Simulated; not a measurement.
# States layer by layer in honeycomb GeSe bilayer, like faces together

The density of states of honeycomb GeSe bilayer, like faces together, projected onto the atoms of each layer (PBE-D3(BJ), 18 × 18 k-points in the plane). Symbols along the top name the layers, the dashed line is the valence edge. The brightest or darkest 1 % of values share one colour.

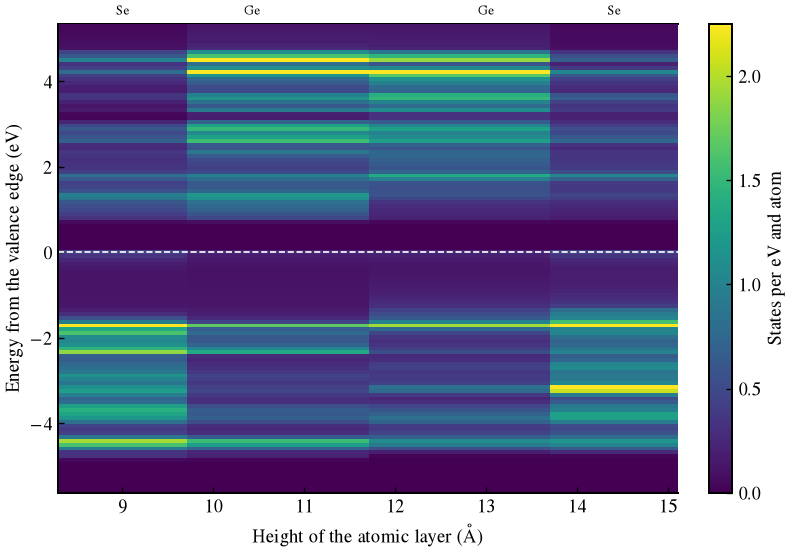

On this mesh of k-points the gap is 0.71 eV, and no layer has states in it. In the top 1 eV of the valence band the Se layer at 14.4 Å has the most states per atom (0.24 per eV), in the lowest 1 eV of the conduction band the Ge layer at 10.4 Å (0.70). Whether such a sheet can be made isn't tested here.

Unless a measurement is named, the values are calculated.

Run time: 23 s on 4 threads of Arm Neoverse V1, shared host (SCF, bands and DOS, PBE-D3(BJ), GeSe, 4 atoms, k-mesh 18×18×1, cutoff 420 eV).
